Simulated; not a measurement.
# SiN: phonon spectrum

Aim: for SiN, relax the cell, compute its response, tighten the relaxation for response calculations and compute the phonon dispersion and the harmonic thermodynamics.

Computed with an electronic-structure code (DFT PBEsol, scalar-relativistic, plane waves, PAW, unless a step's input says otherwise).

1 further run of the same task is left out (set aside as unsound or not needed).

### 1 The structure to begin with

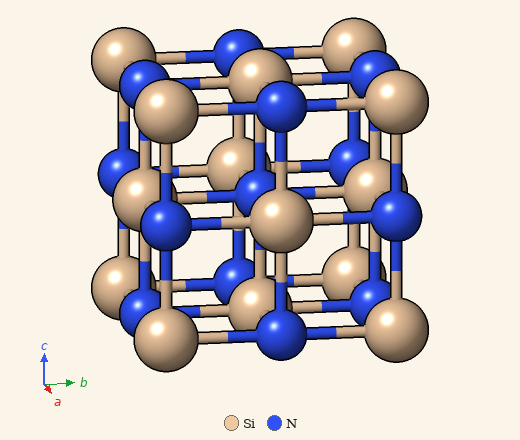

The starting structure, seen slightly off an axis (silicon light orange, nitrogen blue). Atoms on the faces are drawn again on the opposite ones. The cell drawn here is the conventional one.

Coordinates:

```
CELL_PARAMETERS angstrom
0.00000 1.80881 1.80881
1.80881 0.00000 1.80881
1.80881 1.80881 0.00000
ATOMIC_POSITIONS crystal
Si 0.00000 0.00000 0.00000
N 0.50000 0.50000 0.50000
```

This is a trial structure built by rule; it need not be a known or stable form of this composition.

### 2 Probe: one point at the start

The input, input.yaml:

```yaml
crystal:
  lattice:
    - [0.0, 1.8088130244, 1.8088130244]
    - [1.8088130244, 0.0, 1.8088130244]
    - [1.8088130244, 1.8088130244, 0.0]
  atoms:
    - { symbol: Si, position: [0.0, 0.0, 0.0] }
    - { symbol: "N", position: [0.5, 0.5, 0.5] }
basis:
  ecutwfc: 420
kpoints:
  mp_grid: { grid: [8, 8, 8] }
hamiltonian:
  xc: pbesol
scf:
  occupations: { method: gaussian, width: 0.1 }
output:
  forces: true
  stress: true
  eigenvalues: true
```

Launch:

```
> dft run input.yaml --threads 2 --pin off --max-ram 6144MiB --backend cpu --events-out ev --progress --plain --runs-dir out
```

What it wrote (excerpt; [...] marks lines left out):

```text
[...]
SCF converged after 6 iterations
Free energy (F): -996.461896 eV
[...]
E sigma→0 (E₀):  -996.461026 eV
Entropy (-TS):   -0.001741 eV (-0.870 meV/atom)
Fermi energy:    24.973063 eV
[...]
--- Forces (eV/Å), atoms counted from 1 ---
  atom   1  Si    -0.00000000     0.00000000    -0.00000000
  atom   2  N      0.00000000     0.00000000    -0.00000000
[...]
--- Stress (GPa, compression-positive) ---
      193.646422      -0.000000      -0.000000
       -0.000000     193.646422      -0.000000
       -0.000000       0.000000     193.646422
  P = ⅓ Tr σ = 193.6464 GPa (1936.464 kbar)
--- Band table (eV; the first three rows and the last of 29) ---
  k-point 0: bands = ["-4.4083", "17.1784", "17.1784", "17.1784", "27.0167", "30.0059", "30.0060", "30.0060", "36.6581"]
[...]
```

It took 0.3 s on 2 threads of Arm Neoverse V2, shared host; peak memory 0.24 GiB.

The probe gives pressure 193.6 GPa, largest force 0.00 eV/Å, gap on this mesh none (metal). Stress or forces are large, so a loose relaxation on a coarse mesh comes first.

### 3 Rough relaxation on the coarse mesh

Changes to input.yaml since step 2:

```diff
@@ -11,3 +11,3 @@
 kpoints:
-  mp_grid: { grid: [8, 8, 8] }
+  mp_grid: { grid: [10, 10, 10] }
 hamiltonian:
@@ -20 +20,6 @@
   eigenvalues: true
+relax:
+  adjacent_minimum: "off"
+  f_tol: 0.05
+  max_steps: 80
+  cell: { stress_tol: 0.5 }
```

Launch:

```
> dft run input.yaml --threads 2 --pin off --max-ram 6144MiB --backend cpu --events-out ev --progress --plain --runs-dir out
```

What it wrote:

```text
Warning: RAYON_NUM_THREADS=2 ignored (pool sized by the plan → 2); use --threads N
Engine: dft, aarch64-unknown-linux-gnu
Pseudopotentials: kind: paw
Pseudopotential: Si, paw, valence charge 4, recommended cutoff 420 eV (normal), Si.paw
Pseudopotential: N, paw, valence charge 5, recommended cutoff 420 eV (normal), N.paw
Functional definition: PBEsol
  exchange = pbesol_x
  correlation = pbesol_c
Crystal: 2 atoms, lattice volume = 11.836 Å³
Basis set: ecut = 420 eV, 259 PW (Γ), exchange–correlation on 36×36×36 points (8 copies of the dense FFT grid, shifted against one another)
Bands: 9, of which v1, the nominal top of the filled ones, is band 5 counted from 1 (4 counted from 0)
Symmetry: 48 space group operations
Space group: Fm-3m (ITA 225), of the structure as read, at distance tolerance 2.3e-5 Å
k-points: 47 of 1000
Non-local potential: Si, projectors of the file, l = 0: 2, l = 1: 2, l = 2: 2
Non-local potential: N, projectors of the file, l = 0: 2, l = 1: 2, l = 2: 1
PAW form: soft (Blöchl's): semilocal exchange-correlation on the pseudo side does not see the compensation charge
PAW frozen core: Si, regenerated for the run's functional, and the local potential with it (the file was generated under x = pbe(κ = 0.804, μ = 0.2195149727645171), c = pbe(β = 0.06672455060314922))
PAW frozen core: N, regenerated for the run's functional, and the local potential with it (the file was generated under x = pbe(κ = 0.804, μ = 0.2195149727645171), c = pbe(β = 0.06672455060314922))
PAW one-centre angular grid: Si, 110 points (default); XC on 64 Gauss nodes
PAW one-centre angular grid: N, 110 points (default); XC on 64 Gauss nodes
Initial density: superposition of atomic densities (neutral atoms: chi_scale 0, normalization atom), corrected by the library's trained network
Initial wavefunctions: pseudopotential atomic-orbital guess
Functional: x = pbesol(κ = 0.804, μ = 0.12345679012345678), c = pbesol(β = 0.046)
SCF iter   1: F=—  HF=-996.465083 eV  |F-HF|=—  |Δ(HF+E_count)|=         —  Δρ=1.07e-2  dr2=7.82e-3  ethr=1.77e-3  ⟨swp⟩=5.4  Hψ=3039  notcnv=0
preconditioner: auto → none  [insulator: Δε(μ)=0.179 eV  Ē_g=20.678 eV  σ=0.100 eV  W_gap=0.63  n_scr=0 (ndim 8)  ℏωp=32.4 eV  f_vac=0.000  D(μ)=0.56/eV (n_scr^D=0)  ε∞_Penn≈3.5]
SCF iter   2: F=—  HF=-996.462240 eV  |F-HF|=—  |Δ(HF+E_count)|=   2.84e-3  Δρ=4.97e-3  dr2=1.36e-3  ethr=8.69e-5  ⟨swp⟩=2.1  Hψ=921  notcnv=0  defer=6
SCF iter   3: F=—  HF=-996.462094 eV  |F-HF|=—  |Δ(HF+E_count)|=   1.46e-4  Δρ=1.04e-3  dr2=9.33e-5  ethr=1.51e-5  ⟨swp⟩=2.3  Hψ=596  notcnv=0  defer=6
SCF iter   4: F=—  HF=-996.462074 eV  |F-HF|=—  |Δ(HF+E_count)|=   1.99e-5  Δρ=2.62e-4  dr2=4.83e-6  ethr=1.04e-6  ⟨swp⟩=2.4  Hψ=595  notcnv=0  defer=6
SCF iter   5: F=—  HF=-996.462078 eV  |F-HF|=—  |Δ(HF+E_count)|=   3.56e-6  Δρ=4.87e-5  dr2=1.59e-7  ethr=5.37e-8  ⟨swp⟩=1.7  Hψ=503  notcnv=0  defer=6
SCF iter   6: F=-996.462078 eV  HF=-996.462078 eV  |F-HF|=5.80e-10  |Δ(HF+E_count)|=   1.18e-7  Δρ=3.34e-6  dr2=5.70e-10  ethr=1.11e-9  ⟨swp⟩=6.4  Hψ=2098  notcnv=0
SCF 1 converged in 6 iterations: F = -996.462078 eV  dr2 = 5.70e-10
relax step   1: F+E_penalty+E_count = -996.46207794 eV  Δ(F+E_penalty+E_count) = +0.000e0 eV  max|allowed force component| = 3.270e-30 eV/Å  Δτ_max = 0.0000 Å  P = +193.088 GPa  Ω = 11.836 Å³  (6 SCF iters, dr2 threshold 1.00e-7 eV, accepted)
Crystal: 2 atoms, lattice volume = 13.344 Å³
Initial density: handed on by an earlier stage of this run
Initial wavefunctions: those handed on with the density
iter 1 solved again at ethr=1.06e-3 eV; its pass at ethr=3.10e-3 eV (dr2=9.57e-2 eV) is discarded
SCF iter   1: F=—  HF=-997.891047 eV  |F-HF|=—  |Δ(HF+E_count)|=         —  Δρ=2.73e-2  dr2=9.46e-2  ethr=1.06e-3  ⟨swp⟩=1.0  Hψ=3653  notcnv=0
preconditioner: auto → none  [metal: Δε(μ)=0.097 eV  Ē_g=18.813 eV  σ=0.100 eV  W_gap=0.42  n_scr=0 (ndim 8)  ℏωp=30.5 eV  f_vac=0.000  D(μ)=0.59/eV (n_scr^D=0)]
SCF iter   2: F=—  HF=-997.859796 eV  |F-HF|=—  |Δ(HF+E_count)|=   3.13e-2  Δρ=8.64e-3  dr2=5.85e-3  ethr=1.05e-3  ⟨swp⟩=2.3  Hψ=803  notcnv=0
SCF iter   3: F=—  HF=-997.857884 eV  |F-HF|=—  |Δ(HF+E_count)|=   1.91e-3  Δρ=2.03e-3  dr2=2.56e-4  ethr=6.50e-5  ⟨swp⟩=2.3  Hψ=607  notcnv=0
SCF iter   4: F=—  HF=-997.857848 eV  |F-HF|=—  |Δ(HF+E_count)|=   3.67e-5  Δρ=1.21e-4  dr2=6.76e-7  ethr=2.84e-6  ⟨swp⟩=2.3  Hψ=599  notcnv=0
SCF iter   5: F=—  HF=-997.857852 eV  |F-HF|=—  |Δ(HF+E_count)|=   4.04e-6  Δρ=1.29e-5  dr2=9.19e-9  ethr=2.22e-9  ⟨swp⟩=6.4  Hψ=2296  notcnv=0
SCF iter   6: F=-997.857852 eV  HF=-997.857852 eV  |F-HF|=4.17e-11  |Δ(HF+E_count)|=   5.48e-9  Δρ=7.62e-7  dr2=2.22e-11  ethr=1.02e-10  ⟨swp⟩=2.0  Hψ=1224  notcnv=0
SCF 2 converged in 6 iterations: F = -997.857852 eV  dr2 = 2.22e-11
relax step   2: F+E_penalty+E_count = -997.85785155 eV  Δ(F+E_penalty+E_count) = -1.396e0 eV  max|allowed force component| = 3.484e-30 eV/Å  Δτ_max = 0.0000 Å  P = +113.972 GPa  Ω = 13.344 Å³  energy of the carried Pulay correction = -7.690e-3 eV  (6 SCF iters, dr2 threshold 2.00e-7 eV, accepted)
Crystal: 2 atoms, lattice volume = 15.308 Å³
Basis set: ecut = 420 eV, 307 PW (Γ), exchange–correlation on 36×36×36 points (8 copies of the dense FFT grid, shifted against one another)
iter 1 solved again at ethr=8.98e-4 eV; its pass at ethr=3.10e-3 eV (dr2=8.08e-2 eV) is discarded
SCF iter   1: F=—  HF=-998.882475 eV  |F-HF|=—  |Δ(HF+E_count)|=         —  Δρ=2.25e-2  dr2=8.02e-2  ethr=8.98e-4  ⟨swp⟩=1.0  Hψ=3671  notcnv=0
preconditioner: auto → none  [metal: Δε(μ)=0.046 eV  Ē_g=17.004 eV  σ=0.100 eV  W_gap=0.24  n_scr=0 (ndim 8)  ℏωp=28.5 eV  f_vac=0.000  D(μ)=0.59/eV (n_scr^D=0)]
SCF iter   2: F=—  HF=-998.860197 eV  |F-HF|=—  |Δ(HF+E_count)|=   2.23e-2  Δρ=8.09e-3  dr2=1.11e-2  ethr=8.91e-4  ⟨swp⟩=2.4  Hψ=647  notcnv=0
SCF iter   3: F=—  HF=-998.857005 eV  |F-HF|=—  |Δ(HF+E_count)|=   3.19e-3  Δρ=9.54e-4  dr2=4.78e-5  ethr=1.23e-4  ⟨swp⟩=2.3  Hψ=650  notcnv=0
SCF iter   4: F=—  HF=-998.857028 eV  |F-HF|=—  |Δ(HF+E_count)|=   2.34e-5  Δρ=7.76e-5  dr2=5.64e-7  ethr=5.31e-7  ⟨swp⟩=2.5  Hψ=595  notcnv=0
iter 5 did not close the SCF: its close was put off for the readings that it lacked (scf_convergence_deferred on its scf_iter line)
SCF iter   5: F=-998.857028 eV  HF=-998.857028 eV  |F-HF|=2.30e-9  |Δ(HF+E_count)|=   1.70e-7  Δρ=7.80e-6  dr2=4.52e-9  ethr=6.27e-9  ⟨swp⟩=2.4  Hψ=607  notcnv=0
SCF iter   6: F=-998.857028 eV  HF=-998.857028 eV  |F-HF|=2.23e-11  |Δ(HF+E_count)|=  3.91e-10  Δρ=5.62e-7  dr2=3.21e-11  ethr=5.02e-11  ⟨swp⟩=1.2  Hψ=1292  notcnv=0
SCF 3 converged in 6 iterations: F = -998.857028 eV  dr2 = 3.21e-11
relax step   3: F+E_penalty+E_count = -998.85702789 eV  Δ(F+E_penalty+E_count) = -9.992e-1 eV  max|allowed force component| = 2.268e-30 eV/Å  Δτ_max = 0.0000 Å  P = +55.654 GPa  Ω = 15.308 Å³  energy of the carried Pulay correction = -1.644e-2 eV  (6 SCF iters, dr2 threshold 2.00e-7 eV, accepted)
[... 12 lines left out ...]
relax step   4: F+E_penalty+E_count = -999.26587181 eV  Δ(F+E_penalty+E_count) = -4.088e-1 eV  max|allowed force component| = 5.867e-30 eV/Å  Δτ_max = 0.0000 Å  P = +7.986 GPa  Ω = 17.514 Å³  energy of the carried Pulay correction = -2.489e-2 eV  (6 SCF iters, dr2 threshold 2.00e-7 eV, accepted)
[... 12 lines left out ...]
relax step   5: F+E_penalty+E_count = -999.27636576 eV  Δ(F+E_penalty+E_count) = -1.049e-2 eV  max|allowed force component| = 2.021e-30 eV/Å  Δτ_max = 0.0000 Å  P = +1.055 GPa  Ω = 17.947 Å³  energy of the carried Pulay correction = -2.641e-2 eV  (6 SCF iters, dr2 threshold 2.00e-7 eV, accepted)
[... 13 lines left out ...]
relax step   6: F+E_penalty+E_count = -999.27635396 eV  Δ(F+E_penalty+E_count) = +1.180e-5 eV  max|allowed force component| = 3.073e-30 eV/Å  Δτ_max = 0.0000 Å  P = -0.001 GPa  Ω = 18.017 Å³  energy of the carried Pulay correction = -2.665e-2 eV  (6 SCF iters, dr2 threshold 2.00e-7 eV, accepted)
[... 11 lines left out ...]
relax step   7: F+E_penalty+E_count = -999.46050493 eV  Δ(F+E_penalty+E_count) = -1.842e-1 eV  max|allowed force component| = 2.630e-30 eV/Å  Δτ_max = 0.0000 Å  P = +9.278 GPa  Ω = 18.017 Å³  stress off target by 9.28e0 GPa  SCF on the basis re-selected at this cell (its energy is not comparable with the rows above)  (6 SCF iters)
[... 12 lines left out ...]
relax step   8: F+E_penalty+E_count = -999.47964633 eV  Δ(F+E_penalty+E_count) = -1.914e-2 eV  max|allowed force component| = 5.160e-30 eV/Å  Δτ_max = 0.0000 Å  P = +1.398 GPa  Ω = 18.671 Å³  energy of the carried Pulay correction = -2.285e-3 eV  (6 SCF iters, dr2 threshold 2.00e-7 eV, accepted)
[... 13 lines left out ...]
relax step   9: F+E_penalty+E_count = -999.47967195 eV  Δ(F+E_penalty+E_count) = -2.562e-5 eV  max|allowed force component| = 4.372e-30 eV/Å  Δτ_max = 0.0000 Å  P = -0.004 GPa  Ω = 18.798 Å³  energy of the carried Pulay correction = -2.807e-3 eV  (6 SCF iters, dr2 threshold 2.00e-7 eV, accepted)
iter 1 solved again at ethr=8.75e-8 eV; its pass at ethr=3.10e-3 eV (dr2=7.88e-6 eV) is discarded
SCF iter   1: F=—  HF=-999.482570 eV  |F-HF|=—  |Δ(HF+E_count)|=         —  Δρ=2.60e-4  dr2=2.08e-6  ethr=8.75e-8  ⟨swp⟩=3.0  Hψ=4173  notcnv=0
preconditioner: auto → none  [insulator: Δε(μ)=0.132 eV  Ē_g=14.752 eV  σ=0.100 eV  W_gap=0.63  n_scr=0 (ndim 8)  ℏωp=25.7 eV  f_vac=0.000  D(μ)=0.29/eV (n_scr^D=0)  ε∞_Penn≈4.0]
SCF iter   2: F=—  HF=-999.482568 eV  |F-HF|=—  |Δ(HF+E_count)|=   1.72e-6  Δρ=1.22e-4  dr2=3.34e-7  ethr=2.31e-8  ⟨swp⟩=2.0  Hψ=609  notcnv=0
SCF iter   3: F=—  HF=-999.482569 eV  |F-HF|=—  |Δ(HF+E_count)|=   9.85e-7  Δρ=1.22e-5  dr2=4.45e-9  ethr=3.72e-9  ⟨swp⟩=2.4  Hψ=623  notcnv=0
iter 4 did not close the SCF: its close was put off for the readings that it lacked (scf_convergence_deferred on its scf_iter line)
SCF iter   4: F=-999.482569 eV  HF=-999.482569 eV  |F-HF|=4.55e-13  |Δ(HF+E_count)|=   9.10e-9  Δρ=3.62e-7  dr2=1.25e-11  ethr=4.94e-11  ⟨swp⟩=2.0  Hψ=622  notcnv=0
iter 5 did not close the SCF: its close was put off for the readings that it lacked (scf_convergence_deferred on its scf_iter line)
SCF iter   5: F=-999.482569 eV  HF=-999.482569 eV  |F-HF|=2.27e-13  |Δ(HF+E_count)|=  2.07e-11  Δρ=1.43e-8  dr2=3.04e-14  ethr=1.00e-12  ⟨swp⟩=1.0  Hψ=423  notcnv=0
SCF iter   6: F=-999.482569 eV  HF=-999.482569 eV  |F-HF|=2.27e-13  |Δ(HF+E_count)|=    0.00e0  Δρ=1.50e-9  dr2=1.10e-16  ethr=1.00e-12  ⟨swp⟩=1.0  Hψ=1034  notcnv=0
SCF 10 converged in 6 iterations: F = -999.482569 eV  dr2 = 1.10e-16
relax step  10: F+E_penalty+E_count = -999.48256879 eV  Δ(F+E_penalty+E_count) = -2.897e-3 eV  max|allowed force component| = 3.616e-30 eV/Å  Δτ_max = 0.0000 Å  P = +0.023 GPa  Ω = 18.798 Å³  stress off target by 2.27e-2 GPa  SCF on the basis re-selected at this cell (its energy is not comparable with the rows above)  (6 SCF iters)
basis re-selected at this cell: Δ(F+E_penalty+E_count) = -2.897e-3 eV, ΔP = +0.027 GPa vs the last step (what re-selecting the basis moved, of the pressure what is left beyond the Pulay correction that the steps carried, after the strain that the cell walked since its last selection, with what the two solves' SCF thresholds leave and, on support functions, any second-order correction that the steps lacked; it is no measure of the basis error at this ecutwfc). This SCF's stress stands 2.27e-2 GPa from its target on what of the cell is left free (relax.cell.stress_tol is 5.00e-1 GPa) and its largest allowed force component is 3.62e-30 eV/Å (relax.f_tol is 5.00e-2 eV/Å): within both
SCF converged after 6 iterations
Free energy (F): -999.482569 eV
Harris-Foulkes:  -999.482569 eV  (|F-HF|=2.27e-13)
Internal energy: -999.481106 eV  (E = F + TS)
E sigma→0 (E₀):  -999.481837 eV
Entropy (-TS):   -0.001463 eV (-0.731 meV/atom)
Fermi energy:    13.836291 eV
--- Per-component energies (eV) ---
  E_band       = 40.348479
  E_kinetic    = 172.170545
  E_local      = -166.400345  (includes V_loc(G=0)·N_el)
  E_nonlocal   = 71.454436
  E_hartree    = 54.211807
  E_xc         = -116.028240
  E_vxc        = -125.178652  (∫ρ·V_xc dr)
  E_paw        = -619.935526  (= ΣΔE_a)
  E_vpaw       = -20.121218  (= ΣTr[D̂ρ^β])
  E_aug_tail   = 0.000100  (compensation charges beyond the density's cutoff)
  E_ewald      = -395.013541
  E_core_change = 0.059659  (= ΣΔE_core)
  E_smearing   = -0.001463  (= −TS)
  E_closure    = 0.000000  (closes the sum)
  Σ components = -999.482569   (vs F -999.482569, Δ=0.00e0)
--- Forces (eV/Å), atoms counted from 1 ---
  atom   1  Si    -0.00000000     0.00000000    -0.00000000
  atom   2  N      0.00000000     0.00000000    -0.00000000
  max |Σ_I F_I| component: 6.44e-30 eV/Å
--- Stress (GPa, compression-positive) ---
        0.022748      -0.000000      -0.000000
       -0.000000       0.022748      -0.000000
       -0.000000      -0.000000       0.022748
  P = ⅓ Tr σ = 0.0227 GPa (0.227 kbar)
--- Band table (eV; the first three rows and the last of 47) ---
  k-point 0: bands = ["-7.0961", "9.6643", "9.6643", "9.6643", "11.8019", "21.0988", "21.0988", "21.0988", "22.6353"]
  k-point 1: bands = ["-6.9025", "8.2917", "9.5895", "9.5895", "12.8103", "20.0201", "20.8573", "20.8573", "22.1531"]
  k-point 2: bands = ["-6.3360", "6.0625", "9.4111", "9.4111", "13.8800", "18.9266", "19.4313", "19.4313", "22.6966"]
  k-point 46: bands = ["-2.8055", "3.6962", "4.8719", "4.8732", "13.4104", "18.4533", "18.5036", "20.3382", "24.1380"]
--- Relaxed structure (8 steps of the walk, 8 accepted, 2 SCFs on fresh bases) ---
  F+E_penalty+E_count = -999.48256879 eV   max|allowed force component| = 3.616e-30 eV/Å   (the final SCF, on the basis selected at the relaxed cell)
  cell:  # Å, volume = 18.7979 Å³
    - [2.3884497371990833e-35, 2.1103748783191834, 2.1103748783191834]
    - [2.1103748783191834, -1.2244815326230139e-33, 2.1103748783191834]
    - [2.1103748783191834, 2.1103748783191834, -1.1082434171547907e-33]
  atoms:
    - { symbol: Si, position: [-2.883692341710198e-35, 2.4400473660624615e-35, 2.883692341710181e-35] }
    - { symbol: N, position: [0.5, 0.5, 0.5] }
```

Wall time 3.4 s (2 threads of Arm Neoverse V2, shared host); peak memory 0.27 GiB.

Step by step:

```csv
step,E - E(step 1) (eV/cell),largest force component (eV/Å),pressure (GPa),volume (Å³)
1,0.0000,0.0000,193.09,11.84
2,-1.3958,0.0000,113.97,13.34
3,-2.3949,0.0000,55.65,15.31
4,-2.8038,0.0000,7.99,17.51
5,-2.8143,0.0000,1.05,17.95
6,-2.8143,0.0000,0.00,18.02
7,-2.9984,0.0000,9.28,18.02
8,-3.0176,0.0000,1.40,18.67
9,-3.0176,0.0000,0.00,18.80
10,-3.0205,0.0000,0.02,18.80
```

Step 1 is the start. Steps 7, 10 each repeat the geometry before them on a plane-wave basis chosen anew, so the energy can jump there without any move.

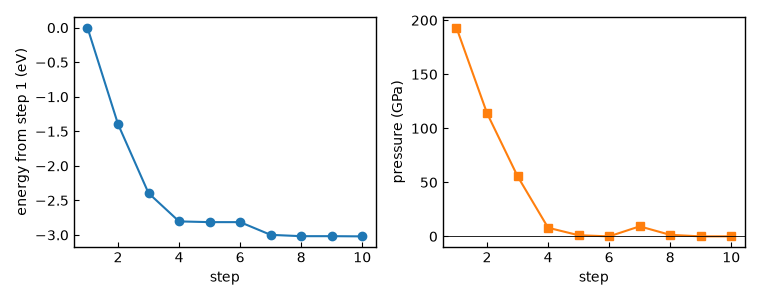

Energy and pressure along the relaxation.

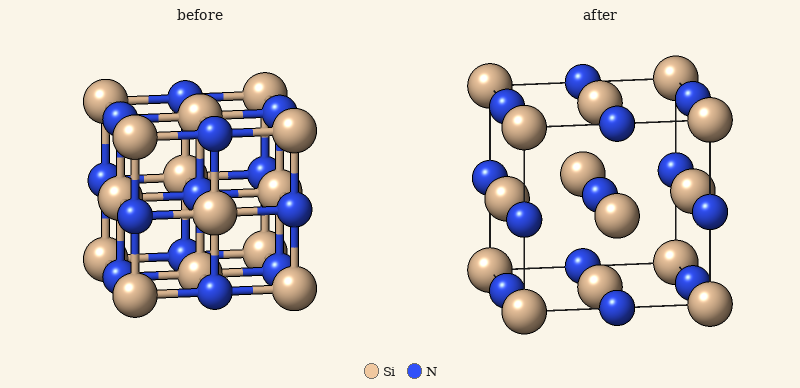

The structure before (left) and after (right) the relaxation, drawn at the same scale.

Lengths and angles in the start's conventional setting:

|  | before | after | change |
| --- | --- | --- | --- |
| a (Å) | 3.618 | 4.221 | +16.7 % |
| b (Å) | 3.618 | 4.221 | +16.7 % |
| c (Å) | 3.618 | 4.221 | +16.7 % |
| volume (Å³/atom) | 5.92 | 9.40 | +58.8 % |
| shortest distance (Å) | 1.809 | 2.110 | +16.7 % |
| space group (0.01 Å) | Fm-3m | Fm-3m | same |

The run keeps the 48 symmetry operations of the start, so it could not have lowered the symmetry.

[end of part 1 of 2]
